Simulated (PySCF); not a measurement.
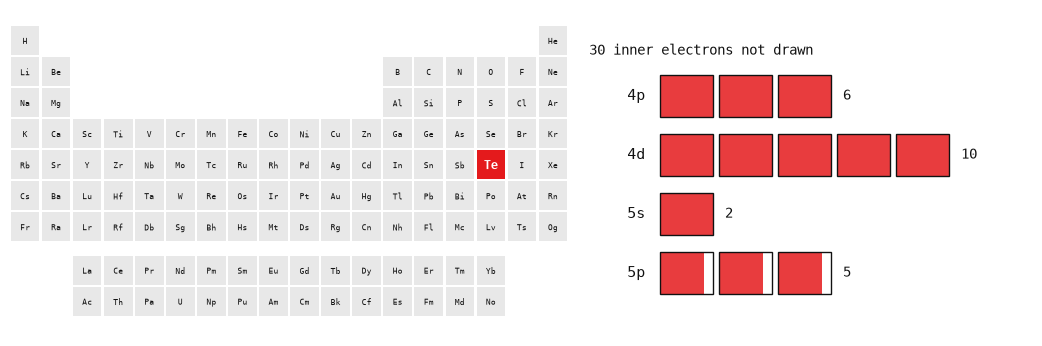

*Left, the place of tellurium in the periodic table; right, the outer shells of the nominal configuration: a box for each of the 2l + 1 orbitals, shaded by the share of the shell that is filled, with the electron count at the right.*

# Atomic calculation, with input and output: Te⁻

- system: Te⁻, configuration 1s2 2s2 2p6 3s2 3p6 3d10 4s2 4p6 4d10 5s2 5p5, multiplicity 2.
- method: unrestricted r2SCANh, def2-TZVPPD with ECP28, scalar-relativistic core potential (PySCF)

### Summary

- outcome: converged; a filled orbital lies above zero
- total energy (valence electrons, under a core potential): −268.152965 hartree
- ⟨S²⟩: 0.756
- ⟨L²⟩: 2.03
- SCF iterations: 8
- hardware: 1 CPU thread, shared host
- CPU time: 1.2 s (integrals apart)

### Remarks

The highest filled orbital (5p, 0.266 eV) lies above zero. That is common for anions, where the functional's self-interaction leaves the outer electrons unbound; only the finite basis holds them, so such levels depend on it.

### Input
```python
from pyscf import gto, scf, dft, mp, cc
mol = gto.M(atom="Te 0 0 0", charge=-1, spin=1, symmetry="D2h",
            basis="def2-TZVPPD",
            ecp="def2-TZVPPD")
mf = dft.UKS(mol, xc="HYB_MGGA_XC_R2SCANH")
mf.irrep_nelec = {'Ag': (4, 4), 'B1g': (1, 1), 'B2g': (1, 1), 'B3g': (1, 1), 'B1u': (2, 2), 'B2u': (2, 2), 'B3u': (2, 1)}
mf.kernel()
```

The script is an equivalent of what the driver set up; the driver started from orbitals of its own, so the log can be shorter than this script's would be, and it computed the properties (radii, ⟨L²⟩, response) afterwards. It held the occupations shell by shell, which the script's counts by irreducible representation don't always enforce.

### Log (extracts)
```
damping factor = 0
level_shift factor = 0
DIIS = <class 'pyscf.scf.diis.CDIIS'>
diis_start_cycle = 1
diis_space = 10
diis_damp = 0
SCF conv_tol = 1e-09
SCF conv_tol_grad = None
number electrons alpha = 13  beta = 12
XC functionals = HYB_MGGA_XC_R2SCANH
    M. Bursch, H. Neugebauer, S. Ehlert, and S. Grimme.,  J. Chem. Phys. 156, 134105 (2022)
cycle= 1 E= -268.152513538891  delta_E= -0.00735  |g|= 0.0207  |ddm|= 0.425
cycle= 2 E= -268.152702503243  delta_E= -0.000189  |g|= 0.0192  |ddm|= 0.0797
cycle= 3 E= -268.152955883394  delta_E= -0.000253  |g|= 0.00454  |ddm|= 0.0426
cycle= 4 E= -268.152963116179  delta_E= -7.23e-06  |g|= 0.000852  |ddm|= 0.00552
cycle= 5 E= -268.152964673576  delta_E= -1.56e-06  |g|= 0.000172  |ddm|= 0.00335
cycle= 6 E= -268.152964792471  delta_E= -1.19e-07  |g|= 5.36e-05  |ddm|= 0.00104
cycle= 7 E= -268.152964803641  delta_E= -1.12e-08  |g|= 5.88e-06  |ddm|= 0.000393
cycle= 8 E= -268.152964803762  delta_E= -1.21e-10  |g|= 5.16e-07  |ddm|= 4.58e-05
converged SCF energy = -268.152964803762  <S^2> = 0.75596925  2S+1 = 2.0059604
```

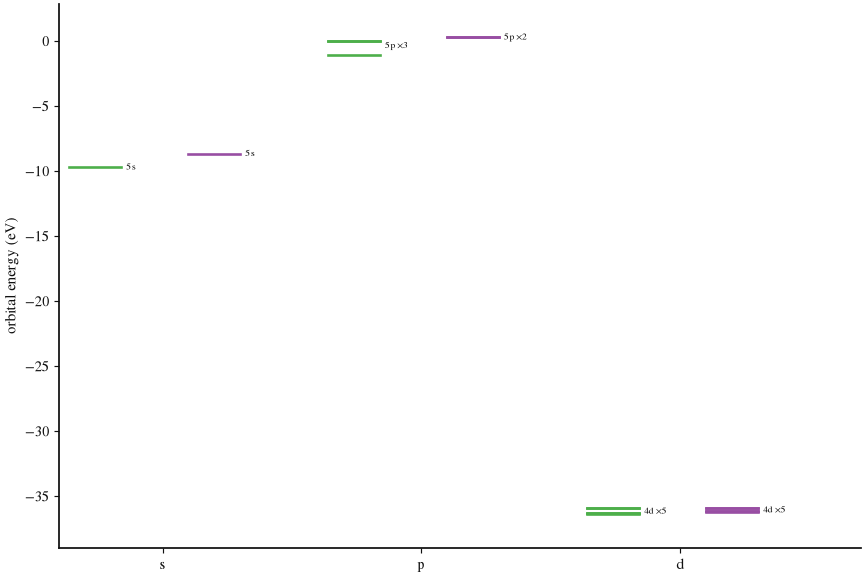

*Orbital energies of the mean field, from the top down to −36.4 eV, by angular momentum, α spin at the left of each column and β at the right; ×n counts the orbitals under one label.*

The highest filled orbital is 5p β at 0.266 eV, the lowest empty one p β at 1.60 eV. A filled level above zero isn't a property of the atom (see the remarks).
